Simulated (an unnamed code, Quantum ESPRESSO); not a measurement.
# Thickness dependence of 1T-NiSe2, part 4 of 8

Wanted: polarisability and band edges of 1T-NiSe2, layer by layer.

Quantum ESPRESSO 7.5; plane-wave DFT, PBEsol, GBRV ultrasoft pseudopotentials; geometry by the unnamed code with PAW datasets.

So far. Step 7 (Band structure, 1 layer: no field): An edge by band count lies at the Fermi level or within reach of the smearing, so that band is partly filled. Step 7 (Band structure, 1 layer: no field): Along this path the valence top lies at Γ and the conduction bottom between Γ and M.

### 9. Geometry from the unnamed code, 2 layers

Level of this step: plane-wave DFT, PBE-D3(BJ), unnamed-code PAW (unnamed code).

System of this step: 1T-NiSe2, 2 layers, AA stacking. The cell holds 6 atoms: 4 Se and 2 Ni. Cell: a = 3.550 Å, b = 3.550 Å, c = 24.783 Å, α = 90.0°, β = 90.0°, γ = 120.0°. It derives from NiSe2. Vacuum lies along c.

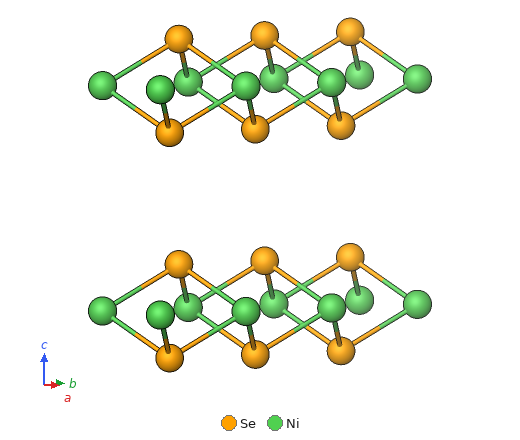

The cell of this step (selenium orange, nickel green). 1×3×1 cells are drawn. Some periodic images of atoms are drawn too.

File input.yaml:

```yaml
crystal:
  lattice:
    - [3.55, 0.0, 0.0]
    - [-1.775, 3.0743901834, 0.0]
    - [0.0, 0.0, 24.7829680644]
  atoms:
    - { symbol: Se, position: [0.6666666667, 0.3333333333, 0.3429774827] }
    - { symbol: Ni, position: [0.0, 0.0, 0.3881997504] }
    - { symbol: Se, position: [0.3333333333, 0.6666666667, 0.4334220181] }
    - { symbol: Se, position: [0.6666666667, 0.3333333333, 0.5665779819] }
    - { symbol: Ni, position: [0.0, 0.0, 0.6118002496] }
    - { symbol: Se, position: [0.3333333333, 0.6666666667, 0.6570225173] }
kpoints:
  mp_grid: { grid: [12, 12, 1] }
hamiltonian:
  xc: pbe
  dispersion: d3bj
scf:
  occupations: { method: fermi_dirac, width: 0.05 }
  convergence: { dr2_threshold: 1.0e-08 }
efield:
  axis: 3
  dipole_correction: true
  ramp_position: 0.97
  ramp_width: 0.04
relax:
  f_tol: 0.01
  cell: { fix: [c, alpha, beta] }
output:
  write_potential: true
  write_density: true
  volumetric_format: npy
```

Started as:

```bash
dft run input.yaml --threads 4 --pin off --max-ram 16384MiB --backend cpu --events-out ev --progress --plain --runs-dir out
```

Numbers of over 12 decimals in the logs are rounded to 6 here.

Log:

```text
[...]
Crystal: 6 atoms, lattice volume = 270.483 Å³
Basis set: ecut = 420 eV, 5201 PW (Γ), exchange–correlation on 48×48×360 points (8 copies of the dense FFT grid, shifted against one another)
Bands: 60, of which v1, the nominal top of the filled ones, is band 50 counted from 1 (49 counted from 0)
Symmetry: 6 space group operations
k-points: 19 of 144 (time reversal used)
[...]
SCF iter   1: F=—  HF=-33558.853119 eV  |F-HF|=—  |Δ(HF+E_count)|=         —  Δρ=4.62e-3  dr2=5.20e-2  ethr=1.77e-3  p=0.000 e·Å  D=3.51e-5 V/Å  ΔV_dip=-0.00 eV  dr2_dipole=5.75e-8  V_vac-E_F(+/−)=4.83/4.83 eV  ⟨swp⟩=8.7  Hψ=4782  notcnv=0  defer=12
[...]
SCF iter   9: F=-33558.846575 eV  HF=-33558.846575 eV  |F-HF|=3.98e-9  |Δ(HF+E_count)|=   2.19e-9  Δρ=9.38e-7  dr2=1.58e-9  ethr=1.00e-11  p=0.000 e·Å  D=1.14e-6 V/Å  ΔV_dip=-0.00 eV  dr2_dipole=5.94e-13  V_vac-E_F(+/−)=4.78/4.78 eV  ⟨swp⟩=9.1  Hψ=7693  notcnv=0
SCF 1 converged in 9 iterations: F = -33558.846575 eV  dr2 = 1.58e-9
[...]
relax step   1: F+E_penalty+E_count = -33558.84657496 eV  Δ(F+E_penalty+E_count) = +0.000e0 eV  max|allowed force component| = 1.310e0 eV/Å  Δτ_max = 0.0000 Å  P = +1.956 GPa  Ω = 270.483 Å³  fix = [c, alpha, beta]  reactions: c +2.606 GPa  (9 SCF iters, accepted)
Crystal: 6 atoms, lattice volume = 262.775 Å³
Basis set: ecut = 420 eV, 5141 PW (Γ), exchange–correlation on 48×48×360 points (8 copies of the dense FFT grid, shifted against one another)
[...]
SCF iter   9: F=-33559.192453 eV  HF=-33559.192453 eV  |F-HF|=3.79e-8  |Δ(HF+E_count)|=   1.83e-8  Δρ=1.10e-6  dr2=3.12e-9  ethr=1.00e-11  p=0.000 e·Å  D=1.23e-5 V/Å  ΔV_dip=-0.00 eV  dr2_dipole=2.07e-10  V_vac-E_F(+/−)=4.97/4.97 eV  ⟨swp⟩=8.0  Hψ=7937  notcnv=0
SCF 2 converged in 9 iterations: F = -33559.192453 eV  dr2 = 3.12e-9
[...]
relax step   2: F+E_penalty+E_count = -33559.19245276 eV  Δ(F+E_penalty+E_count) = -3.459e-1 eV  max|allowed force component| = 2.302e-1 eV/Å  Δτ_max = 0.1944 Å  P = -0.088 GPa  Ω = 262.775 Å³  energy of the carried Pulay correction = +4.857e-4 eV  fix = [c, alpha, beta]  reactions: c -0.654 GPa  (9 SCF iters, accepted)
Crystal: 6 atoms, lattice volume = 262.292 Å³
[...]
SCF iter   9: F=-33559.290687 eV  HF=-33559.290686 eV  |F-HF|=7.40e-8  |Δ(HF+E_count)|=   1.81e-7  Δρ=2.19e-6  dr2=7.65e-9  ethr=1.00e-11  p=-0.000 e·Å  D=-7.55e-6 V/Å  ΔV_dip=0.00 eV  dr2_dipole=2.27e-10  V_vac-E_F(+/−)=5.04/5.04 eV  ⟨swp⟩=9.1  Hψ=7836  notcnv=0
SCF 3 converged in 9 iterations: F = -33559.290687 eV  dr2 = 7.65e-9
relax step   3: F+E_penalty+E_count = -33559.29068651 eV  Δ(F+E_penalty+E_count) = -9.823e-2 eV  max|allowed force component| = 1.604e-1 eV/Å  Δτ_max = 0.1947 Å  P = -0.151 GPa  Ω = 262.292 Å³  energy of the carried Pulay correction = +5.166e-4 eV  fix = [c, alpha, beta]  reactions: c -0.724 GPa  (9 SCF iters, accepted)
[...]
relax step   4: F+E_penalty+E_count = -33559.31272806 eV  Δ(F+E_penalty+E_count) = -2.204e-2 eV  max|allowed force component| = 5.384e-2 eV/Å  Δτ_max = 0.0819 Å  P = -0.277 GPa  Ω = 266.806 Å³  energy of the carried Pulay correction = +2.300e-4 eV  fix = [c, alpha, beta]  reactions: c -0.434 GPa  (9 SCF iters, accepted)
[...]
relax step   5: F+E_penalty+E_count = -33559.27516419 eV  Δ(F+E_penalty+E_count) = +3.756e-2 eV  max|allowed force component| = 3.960e-1 eV/Å  Δτ_max = 0.1725 Å  P = +0.435 GPa  Ω = 264.839 Å³  energy of the carried Pulay correction = +3.543e-4 eV  fix = [c, alpha, beta]  (9 SCF iters, rejected (line search))
[...]
relax step   6: F+E_penalty+E_count = -33559.32156517 eV  Δ(F+E_penalty+E_count) = -8.837e-3 eV  max|allowed force component| = 6.045e-2 eV/Å  Δτ_max = 0.0731 Å  P = +0.150 GPa  Ω = 266.571 Å³  energy of the carried Pulay correction = +2.448e-4 eV  fix = [c, alpha, beta]  reactions: c +0.122 GPa  (9 SCF iters, accepted)
[...]
relax step   7: F+E_penalty+E_count = -33559.32219128 eV  Δ(F+E_penalty+E_count) = -6.261e-4 eV  max|allowed force component| = 3.234e-3 eV/Å  Δτ_max = 0.0065 Å  P = +0.004 GPa  Ω = 266.943 Å³  energy of the carried Pulay correction = +2.214e-4 eV  fix = [c, alpha, beta]  reactions: c -0.010 GPa  (6 SCF iters, accepted)
[...]
SCF iter   5: F=-33559.321986 eV  HF=-33559.321986 eV  |F-HF|=2.86e-8  |Δ(HF+E_count)|=   2.52e-9  Δρ=3.14e-7  dr2=3.52e-10  ethr=1.00e-11  p=0.000 e·Å  D=1.33e-5 V/Å  ΔV_dip=-0.00 eV  dr2_dipole=1.53e-13  V_vac-E_F(+/−)=5.06/5.06 eV  ⟨swp⟩=11.1  Hψ=8783  notcnv=0
SCF 8 converged in 5 iterations: F = -33559.321986 eV  dr2 = 3.52e-10
relax step   8: F+E_penalty+E_count = -33559.32198612 eV  Δ(F+E_penalty+E_count) = +2.052e-4 eV  max|allowed force component| = 3.182e-3 eV/Å  Δτ_max = 0.0000 Å  P = +0.004 GPa  Ω = 266.943 Å³  fix = [c, alpha, beta]  reactions: c -0.011 GPa  stress off target by 1.08e-2 GPa on what of the cell is left free  SCF on the basis re-selected at this cell (its energy is not comparable with the rows above)  (5 SCF iters)
[...]
WARN: The output density's exchange-correlation potential varies sharply where the density is thin. Do not read a vacuum level from v_tot or v_xc, or from such a field of the output density. On a cell that repeats whose density bears no net charge and no dipole along the vacuum's axis use v_es (v_loc + v_h of the components); under efield.dipole_correction with no amplitude use v_es + v_field, which holds any externa [...]
SCF converged after 5 iterations
Free energy (F): -33559.321986 eV
[...]
Internal energy: -33559.298454 eV  (E = F + TS)
E sigma→0 (E₀):  -33559.310220 eV
Entropy (-TS):   -0.023532 eV (-3.922 meV/atom)
Fermi energy:    1.777163 eV
Dipole field:    D = 0.000013 V/Å  (p = 0.000019 e·Å, saw-weighted, corrected)
Work function:   Φ+ = 5.0646 eV   Φ− = 5.0649 eV
[...]
--- Forces (eV/Å), atoms counted from 1 ---
  atom   1  Se     0.00000000     0.00000000     0.00318171
  atom   2  Ni     0.00000000    -0.00000000    -0.00271126
  atom   3  Se     0.00000000     0.00000000    -0.00075579
  atom   4  Se     0.00000000    -0.00000000     0.00075112
  atom   5  Ni     0.00000000     0.00000000     0.00271214
  atom   6  Se     0.00000000    -0.00000000    -0.00317793
  max |Σ_I F_I| component: 1.65e-8 eV/Å
--- Stress (GPa, compression-positive) ---
        0.010761       0.000000       0.000000
        0.000000       0.010761      -0.000000
        0.000000      -0.000000      -0.010699
  P = ⅓ Tr σ = 0.0036 GPa (0.036 kbar)
--- Band table (eV; the first three rows and the last of 19) ---
  k-point 0: bands = [... 46 lower, 1.4231, 1.7841, 1.7841, 2.4959, 3.1095, 3.1095, 3.4683, 3.4683, ... 6 higher]
  k-point 1: bands = [... 46 lower, 1.3020, 1.3913, 1.6936, 2.5043, 2.8877, 3.0447, 3.1112, 3.4564, ... 6 higher]
  k-point 2: bands = [... 46 lower, 0.9878, 1.0806, 1.4046, 1.6337, 2.3212, 2.9202, 3.1005, 3.4443, ... 6 higher]
  k-point 18: bands = [... 46 lower, 0.0130, 0.0130, 0.2503, 0.2503, 1.8247, 1.8247, 3.0925, 3.0925, ... 6 higher]
--- Relaxed structure (7 steps of the walk, 6 accepted, 1 SCFs on fresh bases) ---
[...]
cell:  # Å, volume = 266.9427 Å³
    - [3.526688, 0.0, 0]
    - [-1.763344, 3.054202, 0]
    - [0, 0, 24.7829680644]
  atoms:
    - { symbol: Se, position: [0.666667, 0.333333, 0.353054] }
    - { symbol: Ni, position: [8.053910233031576e-18, 0, 0.403787] }
    - { symbol: Se, position: [0.333333, 0.666667, 0.452979] }
    - { symbol: Se, position: [0.666667, 0.333333, 0.547021] }
    - { symbol: Ni, position: [-8.053910639726016e-18, 0, 0.596213] }
    - { symbol: Se, position: [0.333333, 0.666667, 0.646946] }
```

The job ended after 66 s (4 threads of Arm Neoverse V1, shared host; peak memory 0.77 GiB; 4.3 min of CPU time).

The steps of the relaxation:

| step | energy less that of the first step (eV) | largest force component (eV/Å) | pressure (GPa) | volume (Å³) |
| --- | --- | --- | --- | --- |
| 1 | 0.0000 | 1.3102 | 1.96 | 270.48 |
| 2 | -0.3459 | 0.2302 | -0.09 | 262.78 |
| 3 | -0.4441 | 0.1604 | -0.15 | 262.29 |
| 4 | -0.4662 | 0.0538 | -0.28 | 266.81 |
| 5 | -0.4286 | 0.3960 | 0.43 | 264.84 |
| 6 | -0.4750 | 0.0604 | 0.15 | 266.57 |
| 7 | -0.4756 | 0.0032 | 0.00 | 266.94 |
| 8* | -0.4754 | 0.0032 | 0.00 | 266.94 |

Relaxation steps marked * repeat the geometry before them on a plane-wave basis chosen anew for their cell, so energy and pressure can jump there. Relaxation step 5 was tried and not accepted.

Forces are held to the 6 operations that the run works with; a distortion that breaks them can't arise in this run.

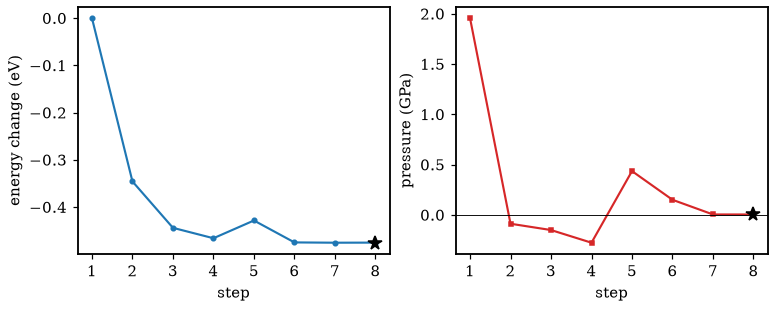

Energy and pressure along the relaxation. Stars mark steps on a basis chosen anew.

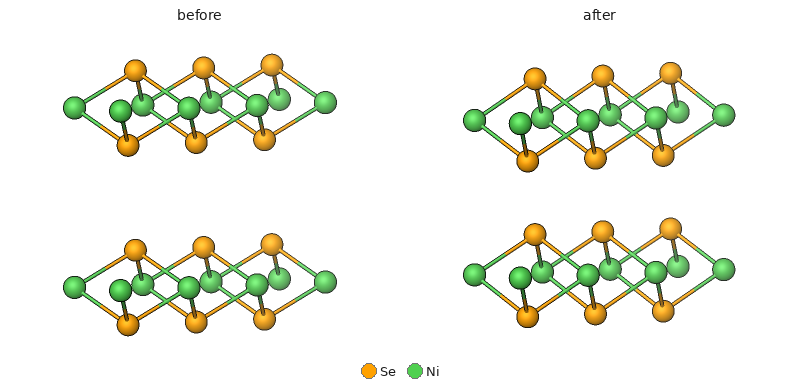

The structure before and after the relaxation, drawn at the same scale.

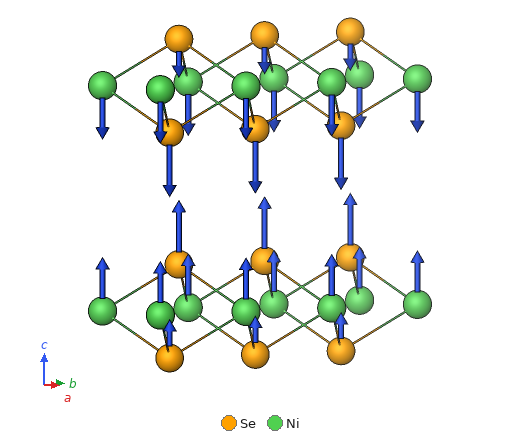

Displacements in the relaxation, exaggerated, measured against the changing cell; the longest in the cell stands for 0.48 Å. 1×3×1 cells are drawn. Some periodic images of atoms are drawn too.

| cell as run | before | after | change |
| --- | --- | --- | --- |
| a (Å) | 3.550 | 3.527 | -0.7 % |
| b (Å) | 3.550 | 3.527 | -0.7 % |

The atoms that moved most (Å, along periodic axes as changes of fractional coordinates times the final cell, across vacuum about the mean position):

| atom | dx | dy | dz | length |
| --- | --- | --- | --- | --- |
| Se3 | 0.000 | 0.000 | 0.485 | 0.485 |
| Se4 | 0.000 | 0.000 | -0.485 | 0.485 |
| Ni5 | 0.000 | 0.000 | -0.386 | 0.386 |
| Ni2 | 0.000 | 0.000 | 0.386 | 0.386 |
| Se6 | 0.000 | 0.000 | -0.250 | 0.250 |
| Se1 | 0.000 | 0.000 | 0.250 | 0.250 |

Final coordinates:

```xyz
6
Lattice="3.5267 0.0000 0.0000 -1.7633 3.0542 0.0000 0.0000 0.0000 24.7830" Properties=species:S:1:pos:R:3
Se    1.7633    1.0181    8.7497
Ni    0.0000    0.0000   10.0070
Se    0.0000    2.0361   11.2262
Se    1.7633    1.0181   13.5568
Ni    0.0000    0.0000   14.7759
Se    0.0000    2.0361   16.0332
```

Read from the output:

- free energy: -33559.3220 eV
- energy at zero smearing: -33559.3102 eV
- smearing term TS: 0.02353 eV
- Fermi energy: 1.777 eV
- work function of the upper face: 5.065 eV
- work function of the lower face: 5.065 eV
- dipole along the normal: 1.89e-5 e·Å

### 10. SCF with pw.x, 2 layers: no field

Level of this step: plane-wave DFT, PBEsol, GBRV ultrasoft pseudopotentials (Quantum ESPRESSO 7.5).

File n2.f0.in:

```
&control
  prefix = 'n2.f0'
  outdir = './out'
  pseudo_dir = './pseudo'
  calculation = 'scf'
  tprnfor = .true.
  tefield = .true.
  dipfield = .true.
/
&system
  ibrav = 0
  nat = 6
  ntyp = 2
  ecutwfc = 40
  ecutrho = 200
  occupations = 'smearing'
  smearing = 'fd'
  degauss = 0.004
  edir = 3
  emaxpos = 0.97
  eopreg = 0.04
  eamp = 0.0
  nbnd = 34
/
&electrons
  conv_thr = 1e-09
  mixing_beta = 0.4
  electron_maxstep = 120
  mixing_mode = 'plain'
/
ATOMIC_SPECIES
  Se  78.9710  se_pbesol_v1.uspp.F.UPF
  Ni  58.6934  ni_pbesol_v1.4.uspp.F.UPF
CELL_PARAMETERS angstrom
  3.52668815107426 0.00000000000000 -0.00000000000000
  -1.76334407553713 3.05420153005588 0.00000000000000
  -0.00000000000000 0.00000000000000 24.78296806440000
ATOMIC_POSITIONS crystal
  Se  0.666666666667 0.333333333333 0.353054224979
  Ni  0.000000000000 -0.000000000000 0.403786761684
  Se  0.333333333333 0.666666666667 0.452978795583
  Se  0.666666666667 0.333333333333 0.547021216853
  Ni  -0.000000000000 0.000000000000 0.596213237529
  Se  0.333333333333 0.666666666667 0.646945763372
K_POINTS automatic
  12 12 1 0 0 0
```

Started as:

```bash
OMP_NUM_THREADS=1 mpirun -n 4 pw.x -nk 4 -in n2.f0.in > n2.f0.out
```

Log:

```text
[banner, memory and clock lines left out]
Program PWSCF v.7.5 starts
[...]
number of electrons       =        60.00
     number of Kohn-Sham states=           34
     kinetic-energy cutoff     =      40.0000  Ry
     charge density cutoff     =     200.0000  Ry
[...]
number of k points=    74  Fermi-Dirac smearing, width (Ry)=  0.0040
[...]
Dense  grid:    85681 G-vectors     FFT dimensions: (  30,  30, 216)
[...]
negative rho (up, down):  1.336E-03 0.000E+00
[...]
Starting wfcs are   42 randomized atomic wfcs
[...]
negative rho (up, down):  1.670E-05 0.000E+00
[...]
estimated scf accuracy    <      93.28454591 Ry
[...]
negative rho (up, down):  2.537E-05 0.000E+00
[...]
estimated scf accuracy    <      94.03821539 Ry
[...]
negative rho (up, down):  3.634E-05 0.000E+00
[...]
estimated scf accuracy    <      23.79172335 Ry
[...]
negative rho (up, down):  4.766E-05 0.000E+00
[...]
estimated scf accuracy    <      18.12552524 Ry
[...]
negative rho (up, down):  1.520E-04 0.000E+00
[...]
estimated scf accuracy    <      45.72340544 Ry
[...]
negative rho (up, down):  1.219E-03 0.000E+00
[...]
estimated scf accuracy    <       0.44699245 Ry
[...]
negative rho (up, down):  2.733E-03 0.000E+00
[...]
estimated scf accuracy    <       0.47733426 Ry
[...]
negative rho (up, down):  3.550E-03 0.000E+00
[...]
estimated scf accuracy    <       0.41888151 Ry
[...]
negative rho (up, down):  6.744E-03 0.000E+00
[...]
estimated scf accuracy    <       0.41640979 Ry
[...]
negative rho (up, down):  2.081E-02 0.000E+00
[...]
estimated scf accuracy    <       0.82747385 Ry
[...]
negative rho (up, down):  6.268E-01 0.000E+00
[...]
estimated scf accuracy    <       7.34378666 Ry
[...]
negative rho (up, down):  1.249E-02 0.000E+00
[...]
estimated scf accuracy    <      29.52393055 Ry
[...]
negative rho (up, down):  7.307E-01 0.000E+00
[...]
estimated scf accuracy    <      15.41724725 Ry
[...]
negative rho (up, down):  3.661E-02 0.000E+00
[...]
estimated scf accuracy    <      34.96612618 Ry
[...]
negative rho (up, down):  1.802E-04 0.000E+00
[...]
estimated scf accuracy    <      18.94195066 Ry
[...]
negative rho (up, down):  2.723E-04 0.000E+00
[...]
estimated scf accuracy    <       8.13107374 Ry
[...]
negative rho (up, down):  8.530E-04 0.000E+00
[...]
estimated scf accuracy    <       0.72347839 Ry
[...]
negative rho (up, down):  1.885E-03 0.000E+00
[...]
estimated scf accuracy    <       8.93645370 Ry
[...]
negative rho (up, down):  2.606E-03 0.000E+00
[...]
estimated scf accuracy    <       8.06786816 Ry
[...]
negative rho (up, down):  2.567E-03 0.000E+00
[...]
estimated scf accuracy    <       1.31962239 Ry
[...]
negative rho (up, down):  2.641E-03 0.000E+00
[...]
estimated scf accuracy    <       0.45254622 Ry
[...]
negative rho (up, down):  2.320E-03 0.000E+00
[...]
estimated scf accuracy    <       0.02325543 Ry
[...]
negative rho (up, down):  2.718E-03 0.000E+00
[...]
estimated scf accuracy    <       0.03401046 Ry
[...]
negative rho (up, down):  1.701E-03 0.000E+00
[...]
estimated scf accuracy    <       0.02292347 Ry
[...]
negative rho (up, down):  1.557E-03 0.000E+00
[...]
estimated scf accuracy    <       0.00607231 Ry
[...]
negative rho (up, down):  1.468E-03 0.000E+00
[...]
estimated scf accuracy    <       0.00324492 Ry
[...]
negative rho (up, down):  1.400E-03 0.000E+00
[...]
estimated scf accuracy    <       0.00203146 Ry
[...]
negative rho (up, down):  1.358E-03 0.000E+00
[...]
estimated scf accuracy    <       0.00002503 Ry
[...]
negative rho (up, down):  1.374E-03 0.000E+00
[...]
estimated scf accuracy    <       0.00001490 Ry
[...]
negative rho (up, down):  1.363E-03 0.000E+00
[...]
estimated scf accuracy    <       0.00000114 Ry
[...]
negative rho (up, down):  1.364E-03 0.000E+00
[...]
estimated scf accuracy    <       0.00000015 Ry
[...]
negative rho (up, down):  1.369E-03 0.000E+00
[...]
estimated scf accuracy    <       0.00000004 Ry
[...]
negative rho (up, down):  1.370E-03 0.000E+00
[...]
Total length         44.9597 bohr
[...]
estimated scf accuracy    <       0.00000002 Ry
[...]
negative rho (up, down):  1.370E-03 0.000E+00
[...]
Computed dipole along edir(3) :
        Dipole                0.0002 Ry au,          0.0004 Debye
        Dipole field          0.0000 Ry au,
        Potential amp.       -0.0001 Ry
        Total length         44.9597 bohr
[...]
the Fermi energy is     0.7963 ev
!    total energy              =    -859.50726160 Ry
     estimated scf accuracy    <          8.2E-10 Ry
     smearing contrib. (-TS)   =      -0.00211750 Ry
     internal energy E=F+TS    =    -859.50514410 Ry
[...]
one-electron contribution =   -4421.02547923 Ry
     hartree contribution      =    2217.66631749 Ry
     xc contribution           =    -187.94350868 Ry
     ewald contribution        =    1531.79752633 Ry
     electric field correction =       0.00000000 Ry
     convergence has been achieved in  34 iterations
     negative rho (up, down):  1.370E-03 0.000E+00
[...]
Total force =     0.021004     Total SCF correction =     0.000130
[...]
```

This step gave:

```
free energy                          : -11694.1920 eV
energy at zero smearing              : -11694.1776 eV
Fermi energy                         : 0.7963 eV
dipole along the normal              : 8.33e-5 e·Å
valence top, on the run's zero       : 1.542 eV
conduction bottom, on the run's zero : 0.7356 eV
```

By band count these two levels touch or overlap: there is no gap, and they are no band edges.

### 11. Electrostatic potential, 2 layers

File n2.f0.pot.in:

```
&inputpp
  prefix = 'n2.f0'
  outdir = './out'
  filplot = 'n2.f0.pot.dat'
  plot_num = 11
/
```

Started as:

```bash
OMP_NUM_THREADS=1 mpirun -n 4 pp.x -in n2.f0.pot.in > n2.f0.pot.out
```

Read from the output:

- work function of the upper face: 5.131 eV
- slope of the potential above: 8.70e-5 eV/Å
- upper vacuum line continued to the top atoms, over the Fermi level: 5.131 eV
- work function of the lower face: 5.133 eV
- slope of the potential below: -7.61e-5 eV/Å
- lower vacuum line continued to the bottom atoms, over the Fermi level: 5.132 eV

[end of part 4 of 8]

[Logs are printed without paths, hosts, clocks, repeated set-up lines and the standing remarks that a program may print on its own settings, such as how far it seeks lower states.]

[Hosts, paths, dates, database ids (printed as entryN), source tags and the programs' standing remarks are cut or masked in the printed files.]

[Maps of the electrostatic potential energy from the unnamed code leave out the sawtooth potential of an applied field or a dipole correction, so their vacuum need not be flat; planar profiles and work functions include it.]
